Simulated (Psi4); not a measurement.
# C3H6O (cyclopropanol): MP2/6-31G(d) (spherical functions)

What is the energy change on altering one bond length of C3H6O (cyclopropanol) at MP2/6-31G* (spherical functions)? 

The calculation is run with Psi4 1.11.

16 further runs of the same task are left out: 16 that didn't finish.

**1. The molecule**

C3H6O has 10 atoms, charge 0, and is taken as a singlet. As SMILES, `OC1CC1`. The coordinates come from a PBE0-D4/def2-TZVP relaxation. This is one conformer, not always the lowest.

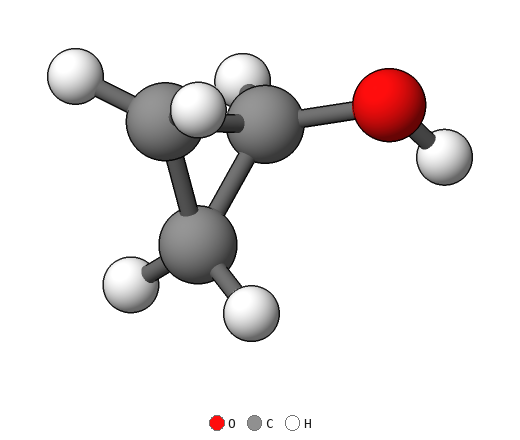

Viewed from a chosen angle; oxygen red, carbon grey, hydrogen white.

**2. The energy at MP2/6-31G(d) (spherical functions)**

job.json reads:

```json
{
 "schema_name": "qcschema_input",
 "schema_version": 1,
 "molecule": {
  "schema_name": "qcschema_molecule",
  "schema_version": 2,
  "symbols": ["O", "C", "C", "C", "H", "H", "H", "H", "H", "H"],
  "geometry": [-1.19001723, 1.9361189, -2.32186869, -1.04210837, 0.67648416, -0.01553355, 0.34886234, -1.77981965, 0.13577682, 1.48821601, 0.60588399, 1.19030069, -2.3867241, 1.05936157, -3.36936278, -2.67324437, 0.92366034, 1.21195695, -0.32270853, -3.21211867, 1.4344722, 1.14963379, -2.49203853, -1.60800575, 1.61467649, 0.82887167, 3.21973427, 3.01341397, 1.45357734, 0.12254874],
  "molecular_charge": 0,
  "molecular_multiplicity": 1,
  "fix_symmetry": "c1",
  "fix_com": true,
  "fix_orientation": true
 },
 "driver": "energy",
 "model": {
  "method": "mp2",
  "basis": "6-31G*"
 },
 "keywords": {
  "puream": true,
  "e_convergence": 1e-09,
  "d_convergence": 1e-08,
  "scf_type": "pk",
  "num_frozen_docc": 4,
  "mp2_type": "conv"
 }
}
```

Run with:

```
$ psi4 --qcschema job.json -n 1 --memory 2200MB
```

stdout:

```text
[...]
  Running in c1 symmetry.
[...]
  Nuclear repulsion =  124.895450674155171
[...]
  Multiplicity = 1
[...]
  Nalpha       = 16
  Nbeta        = 16
[...]
    Number of basis functions: 68
[...]
   @RHF iter   1:  -191.81035559129060   -3.94695e-01   6.13693e-03 DIIS/ADIIS
[...]
   @RHF iter  11:  -191.90560202034575   -9.20863e-12   7.90501e-09 DIIS
[...]
    Orbital Energies [Eh]
    ---------------------
    Doubly Occupied:
       1A    -20.559996     2A    -11.276906     3A    -11.220294
       4A    -11.218274     5A     -1.368194     6A     -1.127667
       7A     -0.829198     8A     -0.810058     9A     -0.708554
      10A     -0.656427    11A     -0.612223    12A     -0.552741
      13A     -0.514460    14A     -0.500274    15A     -0.415277
      16A     -0.398792
[...]
  @RHF Final Energy:  -191.90560202034575
   => Energetics <=
    Nuclear Repulsion Energy =            124.8954506741551711
    One-Electron Energy =                -508.0634387899560807
    Two-Electron Energy =                 191.2623860954551276
    Total Energy =                       -191.9056020203457535
[...]
 Multipole Moments:
 ------------------------------------------------------------------------------------
     Multipole            Electronic (a.u.)      Nuclear  (a.u.)        Total (a.u.)
 ------------------------------------------------------------------------------------
 L = 1.  Multiply by 2.5417464519 to convert [e a0] to [Debye]
 Dipole X            :          4.0001382           -4.3552707           -0.3551325
 Dipole Y            :        -11.6320516           11.0655559           -0.5664956
 Dipole Z            :          9.8082874           -9.7003421            0.1079452
 Magnitude           :                                                    0.6772655
[...]
	SCS-MP2 Total Energy (a.u.)        :  -192.45553176400156
	SOS-MP2 Total Energy (a.u.)        :  -192.40822931236320
	SCSN-MP2 Total Energy (a.u.)       :  -192.15535896499645
[...]
	SOS-PI-MP2 Total Energy (a.u.)     :  -192.49200052769945
[...]
	MP2 Total Energy (a.u.)            :  -192.46636545194212
[...]
```

The result, in JSON:

```text
{
 "driver": "energy",
 "model": {
  "method": "mp2",
  "basis": "6-31G*"
 },
 "success": true,
 "return_result": -192.46636545194212,
 "properties": {
  "calcinfo_nbasis": 68,
  "calcinfo_nmo": 68,
  "calcinfo_nalpha": 16,
  "calcinfo_nbeta": 16,
  "calcinfo_natom": 10,
  "nuclear_repulsion_energy": 124.89545067415517,
  "return_energy": -192.46636545194212,
  "scf_one_electron_energy": -508.0634387899561,
  "scf_two_electron_energy": 191.26238609545513,
  "scf_dipole_moment": [-0.3551325254538815, -0.5664956441407725, 0.10794522305989496],
  "scf_total_energy": -191.90560202034575,
  "scf_iterations": 11,
  "mp2_same_spin_correlation_energy": -0.14190735491515882,
  "mp2_opposite_spin_correlation_energy": -0.41885607668120123,
  "mp2_singles_energy": 0.0,
  "mp2_doubles_energy": -0.5607634315963601,
  "mp2_correlation_energy": -0.5607634315963708,
  "mp2_total_energy": -192.46636545194212
 }
}
```

Run time: 4.5 s. Hardware: 1 thread of Intel Xeon Platinum 8259CL at 2.50GHz (Skylake/Cascade Lake), shared host; peak memory 0.28 GiB.

**3. The distorted shape**

input.dat reads:

```
memory 2.2 GB

molecule {
  O
  C 1 1.392826
  C 2 1.495909 1 119.36647
  C 2 1.483732 1 116.07874 3 69.55942
  H 1 0.961015 2 108.14363 4 144.36298
  H 2 1.2514 1 114.89535 5 -73.03928
  H 3 1.083082 2 118.72315 6 0.57108
  H 3 1.083104 7 115.17944 2 -145.45977
  H 4 1.082464 2 118.6671 6 -0.90068
  H 4 1.08254 9 115.25007 2 144.06542
  symmetry c1
  no_reorient
  no_com
}

set {
  basis           6-31G*
  puream          true
  e_convergence   1e-09
  d_convergence   1e-08
  scf_type        pk
  num_frozen_docc 4
  mp2_type        conv
}

e_tot = energy("mp2")
print_variables()
```

Run with:

```
$ psi4 -i input.dat -o output.dat -n 1
```

output.dat:

```text
[...]
  Running in c1 symmetry.
[...]
  Nuclear repulsion =  124.194795477728150
[...]
  Multiplicity = 1
[...]
  Nalpha       = 16
  Nbeta        = 16
[...]
    Number of basis functions: 68
[...]
   @RHF iter   1:  -191.79191895356286   -4.71851e-01   6.22607e-03 DIIS/ADIIS
[...]
   @RHF iter  11:  -191.89050961436516   -1.21929e-11   9.75143e-09 DIIS
[...]
    Orbital Energies [Eh]
    ---------------------
    Doubly Occupied:
       1A    -20.564436     2A    -11.295475     3A    -11.222909
       4A    -11.220646     5A     -1.370988     6A     -1.128387
       7A     -0.830367     8A     -0.797402     9A     -0.697575
      10A     -0.654847    11A     -0.612198    12A     -0.546811
      13A     -0.515967    14A     -0.496572    15A     -0.414135
      16A     -0.397289
[...]
  @RHF Final Energy:  -191.89050961436516
   => Energetics <=
    Nuclear Repulsion Energy =            124.1947954777281495
    One-Electron Energy =                -506.6385962129823497
    Two-Electron Energy =                 190.5532911208890141
    Total Energy =                       -191.8905096143651576
[...]
 Multipole Moments:
 ------------------------------------------------------------------------------------
     Multipole            Electronic (a.u.)      Nuclear  (a.u.)        Total (a.u.)
 ------------------------------------------------------------------------------------
 L = 1.  Multiply by 2.5417464519 to convert [e a0] to [Debye]
 Dipole X            :         -0.3931254           -0.1207608           -0.5138863
 Dipole Y            :          0.7329989           -0.9760274           -0.2430285
 Dipole Z            :         -2.0425075            2.3640146            0.3215071
 Magnitude           :                                                    0.6530764
[...]
	SCS-MP2 Total Energy (a.u.)        :  -192.44364958964510
	SOS-MP2 Total Energy (a.u.)        :  -192.39621332262911
	SCSN-MP2 Total Energy (a.u.)       :  -192.14097310420976
[...]
	SOS-PI-MP2 Total Energy (a.u.)     :  -192.48049727400644
[...]
	MP2 Total Energy (a.u.)            :  -192.45423817229985
[...]
```

Wall time 5.1 s (1 thread of Intel Xeon Platinum 8259CL at 2.50GHz (Skylake/Cascade Lake), shared host); peak memory 0.28 GiB.

**4. Results**

At MP2/6-31G* (spherical functions), 4 core orbitals frozen:

| quantity | value |
| --- | --- |
| first shape: total energy | -192.46637 Eh |
| first shape: HOMO energy (Hartree–Fock orbitals) | -10.85 eV |
| first shape: LUMO energy (Hartree–Fock orbitals) | 6.39 eV |
| first shape: HOMO–LUMO gap (Hartree–Fock orbitals) | 17.24 eV |
| first shape: correlation energy (4 core orbitals frozen) | -560.8 mEh |
| distorted shape: total energy | -192.45424 Eh |
| distorted shape: HOMO energy (Hartree–Fock orbitals) | -10.81 eV |
| distorted shape: LUMO energy (Hartree–Fock orbitals) | 6.16 eV |
| distorted shape: HOMO–LUMO gap (Hartree–Fock orbitals) | 16.97 eV |
| distorted shape: correlation energy (4 core orbitals frozen) | -563.7 mEh |
| energy change with the C2–H6 bond stretched from 1.088 to 1.251 Å | 0.330 eV |

With the C2–H6 bond stretched from 1.088 to 1.251 Å the energy rises by 0.33 eV (31.8 kJ/mol). The first shape isn't relaxed at this level, so the change isn't measured from a minimum.
